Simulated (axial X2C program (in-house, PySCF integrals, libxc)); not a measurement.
Relativistic diatomic calculation for SgH⁺

- system: SgH⁺, single determinant with Ω = 0. The distance is the PBE0 minimum at charge 1.
- method: expectation values, HF and Kohn-Sham, two-component X2C with atomic mean-field Coulomb and Gaunt terms, Sg dyall-acv3z, H dyall-av3z (cores contracted) (axial X2C program (in-house, PySCF integrals, libxc))

## Input
```
{"zs": [106, 1], "q": 1, "bas": ["dyall-acv3z", "dyall-av3z"], "r0": 1.75, "levels": ["PBE0", "HF", "B3LYP"], "nst": 1, "ff": 1, "thr": -3.5, "nmax": 130, "opt": {"ecut": 60}}
```

The line is the task of a batch: nuclear charges, charge, bases, the levels to run, a first guess of the distance and further settings. This report covers the levels named above. The log is that of the reference distance.

The run was one of a batch that the task file lists, launched with:
```bash
python <driver script> task.json out
```

## The program's output
```
two-component X2C + atomic mean field  PBE0
basis functions 257  fitting functions 1120  grid points 5066
iter        total energy     max residual
   1     -40658.719505761     8.13e+01
   2     -40661.597964724     7.81e+01
   3     -40662.950862732     7.62e+01
   4     -40664.811611921     5.87e+01
   5     -40666.704776394     1.19e+01
   6     -40666.791017512     4.91e+00
   7     -40666.971098378     3.66e+00
   8     -40667.003639595     1.73e+00
   9     -40667.043528183     8.54e-01
  10     -40667.077107426     4.29e-01
  11     -40667.086460708     3.15e-01
  12     -40667.092548093     1.81e-01
  13     -40667.097223483     2.95e-01
  14     -40667.101857343     2.61e-01
  15     -40667.104166520     2.35e-01
  16     -40667.106703870     1.24e-01
  17     -40667.108623805     1.38e-01
  18     -40667.110014847     9.47e-02
  19     -40667.111388720     4.71e-02
  20     -40667.112770946     9.23e-02
  21     -40667.113883769     1.07e-01
  22     -40667.114660119     4.31e-02
  23     -40667.115140893     6.09e-02
  24     -40667.115424140     4.73e-02
  25     -40667.115590526     3.13e-02
  26     -40667.115680455     2.29e-02
  27     -40667.115726592     1.53e-02
  28     -40667.115750371     1.41e-02
  29     -40667.115762475     8.11e-03
  30     -40667.115767531     6.32e-03
  31     -40667.115769450     3.87e-03
  32     -40667.115770155     1.57e-03
  33     -40667.115770368     1.20e-03
  34     -40667.115770431     5.89e-04
  35     -40667.115770452     4.56e-04
  36     -40667.115770459     5.30e-04
  37     -40667.115770462     2.23e-04
  38     -40667.115770463     7.46e-05
  39     -40667.115770463     3.21e-05
  40     -40667.115770464     2.13e-05
  41     -40667.115770464     1.18e-05
  42     -40667.115770464     6.14e-06
converged
one-electron -54836.48696000  Coulomb 14830.63971462  exact exchange -157.61884885  xc functional -485.51994591  nuclear repulsion 32.84120864  atomic mean-field constant -50.97093896
```

## Expectation values by level of theory

| quantity | PBE0 | HF | B3LYP |
| --- | --- | --- | --- |
| effective field for an electron dipole moment (GV/cm) | – | – | – |
| field gradient at the first nucleus (a.u.) | 2.98 | −0.792 | 3.33 |
| field gradient at the second nucleus (a.u.) | 0.110 | 0.118 | 0.109 |
| A∥/gI, first nucleus (MHz) | – | – | – |
| A∥/gI, second nucleus (MHz) | – | – | – |

Each column comes from one determinant, in a basis with contracted cores. A dash marks a value that vanishes by symmetry, wasn't computed or didn't converge. The levels disagree widely: the field gradient at the first nucleus runs from −0.792 to 3.33 a.u. These values aren't reliable properties of the molecule.

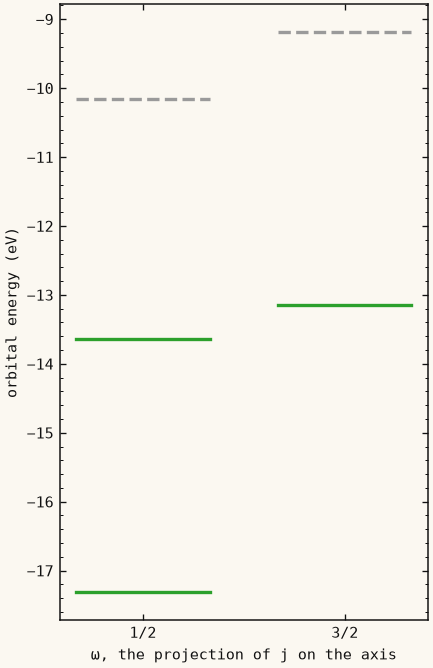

Fig. 1: Orbital energies (PBE0) near the frontier at 1.71 Å, filled (solid) and empty (dashed); the Kramers partners at −ω are degenerate and not drawn. The highest filled spinor (3/2; 97 % Sg d) lies at −13.15 eV, the lowest empty one (1/2; 73 % Sg d, 10 % Sg p) at −10.16 eV.

## Key numbers

- outcome: converged; the levels of theory disagree widely
- hardware: 2 threads of AMD EPYC (Zen 3), 192 GiB of memory available, shared host
- wall time: 4.6 s (CPU time 9.1 s)
- peak memory: 0.47 GiB
